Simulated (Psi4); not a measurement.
# Run report: GaHOF2, geometry relaxation (part 1 of 2)

- system: GaHOF2, SMILES [OH][Ga]([F])[F]
- method: PBE0/def2-TZVP, RKS, dispersion D4 (Psi4 1.11)

The geometry comes from this level: own PBE0/def2-TZVP.

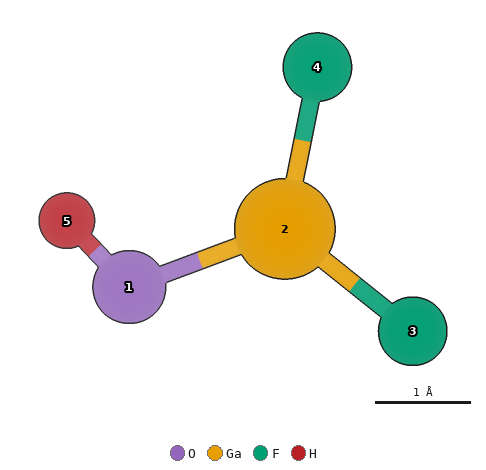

The starting structure (ball-and-stick view, seen on its broad side; atoms are numbered from 1 in the order of the input). Sticks mark near contacts.

### Input file (input.in)
```
memory 3.3 GB

molecule system {
  O      0.084150     1.359550     0.059580
  Ga     0.199810    -0.393010     0.120740
  F      1.462270    -1.171560     1.008080
  F     -0.937820    -1.418930    -0.699880
  H     -0.659580     1.668140    -0.465030
  symmetry c1
}

set {
  basis                   def2-TZVP
  scf_type                df
  geom_maxiter            50
  max_force_g_convergence 0.0002
}

e, wfn = opt('pbe0-d4', return_wfn=True)
print_variables()
```

Machine: 2 threads of Intel Xeon @ 2.50GHz (Skylake/Cascade Lake), 96 GiB of memory available, shared host.

Launched with:
```bash
psi4 -i input.in -o input.out -n 2
```

### The program's output
```
Psi4 1.11 release

gradient() will perform analytic gradient computation.

   => Loading Basis Set <=

    Name: DEF2-TZVP
    Role: ORBITAL
    Keyword: BASIS

   => PBE0-D4(BJ,EEQ)ATM: Empirical Dispersion <=

        a1 =       0.400856
        a2 =       5.029288
       alp =      16.000000
        s6 =       1.000000
        s8 =       1.200655
        s9 =       1.000000
        ga =       3.000000
        gc =       2.000000
        wf =       6.000000

         ---------------------------------------------------------
                                   SCF
                              RKS Reference
                        2 Threads,   3147 MiB Core
         ---------------------------------------------------------

  ==> Geometry <==

    Molecular point group: c1
    Full point group: C1

    Geometry (in Angstrom), charge = 0, multiplicity = 1:

       Center              X                  Y                   Z               Mass
    ------------   -----------------  -----------------  -----------------  -----------------
         O           -0.112879967074     1.786231320567    -0.058730878370    15.994914619570
         GA           0.002780032926     0.033671320567     0.002429121630    68.925573500000
         F            1.265240032926    -0.744878679433     0.889769121630    18.998403162730
         F           -1.134849967074    -0.992248679433    -0.818190878370    18.998403162730
         H           -0.856609967074     2.094821320567    -0.583340878370     1.007825032230

  Running in c1 symmetry.

  Rotational constants: A =      0.20305  B =      0.19661  C =      0.09989 [cm^-1]
  Rotational constants: A =   6087.22169  B =   5894.30813  C =   2994.60594 [MHz]
  Nuclear repulsion =  298.858486447104156

  Charge       = 0
  Multiplicity = 1
  Electrons    = 58
  Nalpha       = 29
  Nbeta        = 29

  ==> Algorithm <==

  SCF Algorithm Type is DF.
  DIIS enabled.
  MOM disabled.
  Fractional occupation disabled.
  Guess Type is SAD.
  Energy threshold   = 1.00e-08
  Density threshold  = 1.00e-08
  Integral threshold = 1.00e-12

  ==> Primary Basis <==

  Basis Set: DEF2-TZVP
    Blend: DEF2-TZVP
    Number of shells: 53
    Number of basis functions: 147
    Number of Cartesian functions: 169
    Spherical Harmonics?: true
    Max angular momentum: 3

  ==> DFT Potential <==

   => LibXC <=

    Version 7.1.2

   => Composite Functional: PBE0-D4BJEEQATM <=

    PBE0-d4bjeeqatm Hyb-GGA Exchange-Correlation Functional

    Deriv               =              1
    GGA                 =           TRUE
    Meta                =          FALSE

    Exchange Hybrid     =           TRUE
    MP2 Hybrid          =          FALSE

   => Exchange Functionals <=

    0.7500   Perdew, Burke & Ernzerhof

   => Exact (HF) Exchange <=

    0.2500               HF

   => Correlation Functionals <=

    1.0000   Perdew, Burke & Ernzerhof

   => LibXC Density Thresholds  <==

    XC_HYB_GGA_XC_PBEH:  1.00E-15

   => Molecular Quadrature <=

    Radial Scheme          =       TREUTLER
    Pruning Scheme         =           NONE
    Nuclear Scheme         =       TREUTLER

    Blocking Scheme        =         OCTREE
    BS radius alpha        =              1
    Pruning alpha          =              1
    Radial Points          =             75
    Spherical Points       =            302
    Total Points           =         109201
    Total Blocks           =            867
    Max Points             =            256
    Max Functions          =            142
    Weights Tolerance      =       1.00E-15

   => Loading Basis Set <=

    Name: (DEF2-TZVP AUX)
    Role: JKFIT
    Keyword: DF_BASIS_SCF

  ==> Integral Setup <==

  DFHelper Memory: AOs need 0.086 GiB; user supplied 1.985 GiB.
  SCF_SUBTYPE=INCORE selected. In-core MEM_DF algorithm will be used.
  Using in-core AOs.

  ==> MemDFJK: Density-Fitted J/K Matrices <==

    J tasked:                   Yes
    K tasked:                   Yes
    wK tasked:                   No
    Memory [MiB]:              2033
    Algorithm:                 Core
    Schwarz Cutoff:           1E-12
    Mask sparsity (%):       4.9054
    Fitting Condition:        1E-10

   => Auxiliary Basis Set <=

  Basis Set: (DEF2-TZVP AUX)
    Blend: DEF2-UNIVERSAL-JKFIT
    Number of shells: 141
    Number of basis functions: 515
    Number of Cartesian functions: 670
    Spherical Harmonics?: true
    Max angular momentum: 5

  Cached 100.0% of DFT collocation blocks in 0.320 [GiB].

  Minimum eigenvalue in the overlap matrix is 5.7322343836E-03.
  Reciprocal condition number of the overlap matrix is 1.0869718267E-03.
    Using symmetric orthogonalization.

  ==> Pre-Iterations <==

  SCF Guess: Superposition of Atomic Densities via on-the-fly atomic UHF (no occupation information).

   -------------------------
    Irrep   Nso     Nmo
   -------------------------
     A        147     147
   -------------------------
    Total     147     147
   -------------------------

  ==> Iterations <==

                           Total Energy        Delta E     RMS |[F,P]|

   @DF-RKS iter SAD: -2196.41722544107688   -2.19642e+03   0.00000e+00
   @DF-RKS iter   1: -2198.32207002033465   -1.90484e+00   2.17225e-02 DIIS/ADIIS
   @DF-RKS iter   2: -2155.97436711053251    4.23477e+01   7.77995e-02 DIIS/ADIIS
   @DF-RKS iter   3: -2199.27541822109060   -4.33011e+01   1.66300e-02 DIIS/ADIIS
   @DF-RKS iter   4: -2200.05582399931018   -7.80406e-01   1.90850e-03 DIIS/ADIIS
   @DF-RKS iter   5: -2200.06042295124416   -4.59895e-03   1.72531e-03 DIIS/ADIIS
   @DF-RKS iter   6: -2200.08260817489054   -2.21852e-02   1.41516e-04 DIIS/ADIIS
   @DF-RKS iter   7: -2200.08276478116932   -1.56606e-04   4.22776e-05 DIIS
   @DF-RKS iter   8: -2200.08277194790207   -7.16673e-06   2.41917e-05 DIIS
   @DF-RKS iter   9: -2200.08277551466927   -3.56677e-06   2.35080e-06 DIIS
   @DF-RKS iter  10: -2200.08277553548260   -2.08133e-08   1.70797e-06 DIIS
   @DF-RKS iter  11: -2200.08277555438326   -1.89007e-08   1.85348e-07 DIIS
   @DF-RKS iter  12: -2200.08277555462155   -2.38288e-10   2.88661e-08 DIIS
   @DF-RKS iter  13: -2200.08277555463064   -9.09495e-12   3.29148e-09 DIIS
  Energy and wave function converged.

  ==> Post-Iterations <==

   Electrons on quadrature grid:
      Ntotal   =   57.9999915265 ; deviation = -8.473e-06

    Orbital Energies [Eh]
    ---------------------

    Doubly Occupied:

       1A   -372.948934     2A    -46.090202     3A    -40.806992
       4A    -40.801109     5A    -40.800530     6A    -24.749589
       7A    -24.748683     8A    -19.237415     9A     -5.613130
      10A     -3.888749    11A     -3.877147    12A     -3.875638
      13A     -1.192949    14A     -1.187386    15A     -1.050030
      16A     -0.912144    17A     -0.911008    18A     -0.909368
      19A     -0.899271    20A     -0.895356    21A     -0.551100
      22A     -0.498638    23A     -0.459450    24A     -0.439334
      25A     -0.432579    26A     -0.421658    27A     -0.416282
      28A     -0.387430    29A     -0.367089

    Virtual:

      30A     -0.065539    31A     -0.015703    32A      0.043726
      33A      0.076765    34A      0.119643    35A      0.201184
      36A      0.220704    37A      0.228153    38A      0.236223
      39A      0.244180    40A      0.260059    41A      0.276313
      42A      0.362638    43A      0.420825    44A      0.436298
      45A      0.518614    46A      0.527763    47A      0.567168
      48A      0.617532    49A      0.621191    50A      0.657111
      51A      0.683627    52A      0.710763    53A      0.749453
      54A      0.781736    55A      0.786998    56A      0.822919
      57A      0.856421    58A      0.920481    59A      0.932609
      60A      0.940316    61A      0.965003    62A      0.973809
      63A      0.980567    64A      0.998305    65A      1.051504
      66A      1.154356    67A      1.169442    68A      1.326956
      69A      1.360025    70A      1.576703    71A      1.686869
      72A      1.859900    73A      1.870115    74A      1.988526
      75A      2.052906    76A      2.072892    77A      2.080521
      78A      2.113048    79A      2.129500    80A      2.158315
      81A      2.201574    82A      2.236145    83A      2.241919
      84A      2.297206    85A      2.333922    86A      2.349106
      87A      2.414804    88A      2.443151    89A      2.552983
      90A      2.598650    91A      2.684263    92A      2.715959
      93A      2.766226    94A      2.946999    95A      3.197595
      96A      3.279385    97A      3.303638    98A      3.318985
      99A      3.410659   100A      3.464676   101A      3.477150
     102A      3.502000   103A      3.772867   104A      3.902135
     105A      3.988830   106A      4.140655   107A      4.245579
     108A      5.121990   109A      5.138644   110A      5.183259
     111A      5.241800   112A      5.392156   113A      5.475354
     114A      5.572822   115A      6.215562   116A      6.352570
     117A      6.506421   118A      6.548588   119A      6.770656
     120A      6.888744   121A      6.893064   122A      6.898603
     123A      6.900756   124A      6.901841   125A      6.903466
     126A      6.909989   127A      6.914270   128A      6.927041
     129A      6.929059   130A      6.929749   131A      6.950655
     132A      6.988045   133A      7.011606   134A      7.042772
     135A      8.303928   136A      8.330575   137A      8.351157
     138A      8.367441   139A      8.528772   140A      8.532937
     141A      8.572806   142A      8.737743   143A      8.821490
     144A      8.844295   145A     43.533879   146A     56.866179
     147A     56.974943

    Final Occupation by Irrep:
              A
    DOCC [    29 ]
    NA   [    29 ]
    NB   [    29 ]

  @DF-RKS Final Energy: -2200.08277555463064

   => Energetics <=

    Nuclear Repulsion Energy =            298.8584864471041556
    One-Electron Energy =               -3663.5772212433239474
    Two-Electron Energy =                1243.6650278718102527
    DFT Exchange-Correlation Energy =     -79.0268776103486914
    Empirical Dispersion Energy =          -0.0021910198724083
    VV10 Nonlocal Energy =                  0.0000000000000000
    Total Energy =                      -2200.0827755546306435

Computation Completed

Properties will be evaluated at   0.000000,   0.000000,   0.000000 [a0]

Properties computed using the SCF density matrix

 Multipole Moments:

 ------------------------------------------------------------------------------------
     Multipole            Electronic (a.u.)      Nuclear  (a.u.)        Total (a.u.)
 ------------------------------------------------------------------------------------

 L = 1.  Multiply by 2.5417464519 to convert [e a0] to [Debye]
 Dipole X            :          0.4860995           -0.9447839           -0.4586843
 Dipole Y            :         -2.7994760            3.3908047            0.5913288
 Dipole Z            :          0.3121111           -0.6305656           -0.3184545
 Magnitude           :                                                    0.8133107

 ------------------------------------------------------------------------------------

	total time  =          7 seconds =       0.12 minutes
```

Time and hardware: the Psi4 run behind this (5 atoms in its input) took 12 s (wall time) on 2 threads of Intel Xeon Platinum 8259CL (Skylake/Cascade Lake). The machine was shared with other jobs.
